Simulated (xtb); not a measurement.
**Frequency calculation, with input and output: C5O5W (charge −1) (part 1 of 2)**

System: C5O5W, charge −1, multiplicity 2.
Method: GFN2-xTB (xtb 6.7.1).

The geometry was optimised with GFN2-xTB.

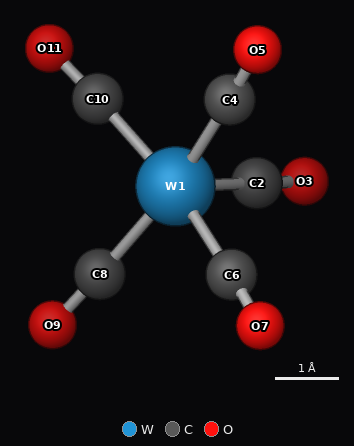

*The input geometry (ball-and-stick view, seen at a tilt; atoms are numbered from 1 in the order of the input). Sticks mark near contacts.*

Bond lengths as drawn: C–O 1.16 Å and C–W 1.97 to 1.99 Å.

Input (coord)
```
$coord
      0.000415739747      0.001965315170     -0.355381894997  w
     -0.003571582376     -0.017139815950      3.368569097974  c
     -0.005706972896     -0.027608898681      5.565073361672  o
      3.726709993113      0.017763425571     -0.840417899405  c
      5.877067144847      0.029290754932     -1.279628045290  o
     -0.010261212857      3.727182424644     -0.850924776658  c
     -0.017120918689      5.875668747515     -1.300301649094  o
     -3.723705328575     -0.005140055059     -0.858729345552  c
     -5.871643630870     -0.006557349652     -1.310260505771  o
      0.011262767703     -3.722798260035     -0.848411440912  c
      0.016535103590     -5.872626288455     -1.289605799228  o
$end
```

File xcontrol
```
$symmetry
   desy=0.05
$end
```

Hardware: 1 thread of Intel Xeon @ 2.50GHz (Skylake/Cascade Lake), 189 GiB of memory available, shared host.

Launch command:
```bash
xtb coord --gfn 2 -I xcontrol --hess --chrg -1 --uhf 1 -P 1 > run.log 2> xtb.err
```

What the program printed
```
* xtb version 6.7.1
   ID    Z sym.   atoms
    1   74 w      1
    2    6 c      2, 4, 6, 8, 10
    3    8 o      3, 5, 7, 9, 11

           -------------------------------------------------
          |                Calculation Setup                |
           -------------------------------------------------

          program call               : xtb coord --gfn 2 -I xcontrol --hess --chrg -1 --uhf 1 -P 1
          coordinate file            : coord
          omp threads                :                     1

           -------------------------------------------------
          |                 G F N 2 - x T B                 |
           -------------------------------------------------

      * Hamiltonian:
        H0-scaling (s, p, d)           1.850000    2.230000    2.230000
        zeta-weighting                 0.500000
      * Dispersion:
        s8                             2.700000
        a1                             0.520000
        a2                             5.000000
        s9                             5.000000
      * Repulsion:
        kExp                           1.500000    1.000000
        rExp                           1.000000
      * Coulomb:
        alpha                          2.000000
        third order                    shell-resolved
        anisotropic                    true
        a3                             3.000000
        a5                             4.000000
        cn-shift                       1.200000
        cn-exp                         4.000000
        max-rad                        5.000000

          ...................................................
          :                      SETUP                      :
          :.................................................:
          :  # basis functions                  50          :
          :  # atomic orbitals                  49          :
          :  # shells                           23          :
          :  # electrons                        57          :
          :  max. iterations                   250          :
          :  Hamiltonian                  GFN2-xTB          :
          :  restarted?                      false          :
          :  GBSA solvation                  false          :
          :  PC potential                    false          :
          :  electronic temp.          300.0000000     K    :
          :  accuracy                    1.0000000          :
          :  -> integral cutoff          0.2500000E+02      :
          :  -> integral neglect         0.1000000E-07      :
          :  -> SCF convergence          0.1000000E-05 Eh   :
          :  -> wf. convergence          0.1000000E-03 e    :
          :  Broyden damping             0.4000000          :
          :  net charge                         -1          :
          :  unpaired electrons                  1          :
          ...................................................

 iter      E             dE          RMSdq      gap      omega  full diag
   1    -22.9083364 -0.229083E+02  0.210E+01    5.69       0.0  T
   2    -21.7205974  0.118774E+01  0.249E+01    0.22       1.0  T
   3    -29.9049682 -0.818437E+01  0.207E+01    0.27       1.0  T
   4    -32.4818141 -0.257685E+01  0.116E+01    0.58       1.0  T
   5    -33.8868456 -0.140503E+01  0.558E+00    0.91       1.0  T
   6    -33.8771337  0.971189E-02  0.494E+00    0.91       1.0  T
   7    -33.5310828  0.346051E+00  0.984E+00    0.42       1.0  T
   8    -33.9108674 -0.379785E+00  0.486E+00    0.79       1.0  T
   9    -33.9763539 -0.654865E-01  0.331E+00    0.92       1.0  T
  10    -34.0576683 -0.813144E-01  0.108E+00    0.99       1.0  T
  11    -34.0653305 -0.766221E-02  0.103E+00    1.05       1.0  T
  12    -34.0711317 -0.580118E-02  0.471E-01    1.08       1.0  T
  13    -34.0728127 -0.168099E-02  0.269E-01    1.09       1.0  T
  14    -34.0728354 -0.226730E-04  0.193E-01    1.08       1.0  T
  15    -34.0731149 -0.279568E-03  0.104E-01    1.09       1.0  T
  16    -34.0731366 -0.216484E-04  0.192E-02    1.08       1.6  T
  17    -34.0731389 -0.229550E-05  0.202E-02    1.08       1.5  T
  18    -34.0731392 -0.351831E-06  0.125E-02    1.08       2.4  T
  19    -34.0731401 -0.889148E-06  0.429E-03    1.08       7.0  T
  20    -34.0731404 -0.291019E-06  0.230E-03    1.08      13.1  T
  21    -34.0731403  0.824958E-07  0.287E-03    1.08      10.5  T
  22    -34.0731403  0.392914E-07  0.356E-03    1.08       8.5  T
  23    -34.0731403 -0.551385E-07  0.278E-03    1.08      10.9  T
  24    -34.0731404 -0.842896E-07  0.930E-04    1.08      32.4  T
  25    -34.0731404 -0.534261E-08  0.560E-04    1.08      53.8  T

   *** convergence criteria satisfied after 25 iterations ***

         #    Occupation            Energy/Eh            Energy/eV
      -------------------------------------------------------------
         1        2.0000           -0.6103414             -16.6082
       ...           ...                  ...                  ...
        23        2.0000           -0.3068216              -8.3490
        24        2.0000           -0.3038603              -8.2685
        25        2.0000           -0.3038367              -8.2678
        26        2.0000           -0.2124548              -5.7812
        27        2.0000           -0.2124512              -5.7811
        28        2.0000           -0.2109181              -5.7394
        29        1.0000           -0.1517928              -4.1305 (HOMO)
        30                         -0.1119714              -3.0469 (LUMO)
        31                         -0.1119515              -3.0464
        32                         -0.1035749              -2.8184
        33                         -0.1032709              -2.8101
        34                         -0.1032575              -2.8098
       ...                                ...                  ...
        49                          1.1235521              30.5734
      -------------------------------------------------------------
                  HL-Gap            0.0398214 Eh            1.0836 eV
             Fermi-level           -0.1566830 Eh           -4.2636 eV

 SCC (total)                   0 d,  0 h,  0 min,  0.047 sec
 SCC setup                      ...        0 min,  0.000 sec (  0.350%)
 Dispersion                     ...        0 min,  0.000 sec (  0.256%)
 classical contributions        ...        0 min,  0.000 sec (  0.062%)
 integral evaluation            ...        0 min,  0.004 sec (  9.336%)
 iterations                     ...        0 min,  0.032 sec ( 68.611%)
 molecular gradient             ...        0 min,  0.010 sec ( 20.555%)
 printout                       ...        0 min,  0.000 sec (  0.784%)

         :::::::::::::::::::::::::::::::::::::::::::::::::::::
         ::                     SUMMARY                     ::
         :::::::::::::::::::::::::::::::::::::::::::::::::::::
         :: total energy             -33.719885733757 Eh    ::
         :: gradient norm              0.000096640358 Eh/a0 ::
         :: HOMO-LUMO gap              1.083596660457 eV    ::
         ::.................................................::
         :: SCC energy               -34.073085480440 Eh    ::
         :: -> isotropic ES            0.104861962789 Eh    ::
         :: -> anisotropic ES          0.014363283981 Eh    ::
         :: -> anisotropic XC          0.004584165178 Eh    ::
         :: -> dispersion             -0.012645127212 Eh    ::
         :: repulsion energy           0.353199746683 Eh    ::
         :: add. restraining           0.000000000000 Eh    ::
         :: total charge              -1.000000000774 e     ::
         :::::::::::::::::::::::::::::::::::::::::::::::::::::

           -------------------------------------------------
          |                Numerical Hessian                |
           -------------------------------------------------
step length          :   0.00500
SCC accuracy         :   0.30000
Hessian scale factor :   1.00000
frozen atoms in %    :   0.00000    0
RMS gradient         :   0.00010
estimated CPU  time      0.03 min

writing file <hessian>.

 projected vibrational frequencies (cm⁻¹)
eigval :       -0.00    -0.00     0.00     0.00     0.00     0.00
eigval :       27.64    27.72    40.07    52.15    52.25    55.83
eigval :       67.60   245.72   245.76   262.40   315.22   315.31
eigval :      379.37   384.19   437.20   461.12   461.26   469.13
eigval :      477.56   514.97   515.02   521.13  1944.87  1962.02
eigval :     1962.17  1972.21  2054.14
           -------------------------------------------------
          |                Property Printout                |
           -------------------------------------------------

    * Orbital Energies and Occupations

         #    Occupation            Energy/Eh            Energy/eV
      -------------------------------------------------------------
         1        2.0000           -0.6103427             -16.6083
       ...           ...                  ...                  ...
        17        2.0000           -0.4177657             -11.3680
        18        2.0000           -0.4177513             -11.3676
        19        2.0000           -0.4175137             -11.3611
        20        2.0000           -0.4146241             -11.2825
        21        2.0000           -0.4017376             -10.9318
        22        2.0000           -0.3180467              -8.6545
        23        2.0000           -0.3068220              -8.3491
        24        2.0000           -0.3038601              -8.2685
        25        2.0000           -0.3038364              -8.2678
        26        2.0000           -0.2124571              -5.7813
        27        2.0000           -0.2124536              -5.7812
        28        2.0000           -0.2109192              -5.7394
        29        1.0000           -0.1517936              -4.1305 (HOMO)
        30                         -0.1119714              -3.0469 (LUMO)
        31                         -0.1119515              -3.0464
        32                         -0.1035745              -2.8184
        33                         -0.1032712              -2.8102
        34                         -0.1032579              -2.8098
        35                         -0.0841749              -2.2905
        36                         -0.0130816              -0.3560
        37                         -0.0130447              -0.3550
        38                         -0.0058811              -0.1600
        39                         -0.0046883              -0.1276
        40                          0.3381767               9.2023
       ...                                ...                  ...
        49                          1.1235509              30.5734
      -------------------------------------------------------------
                  HL-Gap            0.0398222 Eh            1.0836 eV
             Fermi-level           -0.1566836 Eh           -4.2636 eV

     #   Z          covCN         q      C6AA      α(0)
     1  74 w        4.755    -0.468   637.085    55.669
     2   6 c        1.805     0.193    26.606     8.335
     3   8 o        0.858    -0.240    18.727     5.802
     4   6 c        1.805     0.143    27.715     8.507
     5   8 o        0.857    -0.264    19.136     5.865
     6   6 c        1.805     0.142    27.717     8.508
     7   8 o        0.857    -0.264    19.142     5.866
     8   6 c        1.805     0.142    27.716     8.507
     9   8 o        0.857    -0.264    19.138     5.865
    10   6 c        1.805     0.143    27.713     8.507
    11   8 o        0.857    -0.263    19.132     5.864

 Mol. C6AA /au·bohr⁶  :       5244.189079
 Mol. C8AA /au·bohr⁸  :     306005.696349
 Mol. α(0) /au        :        127.296589

Wiberg/Mayer (AO) data.
largest (>0.10) Wiberg bond orders for each atom
```
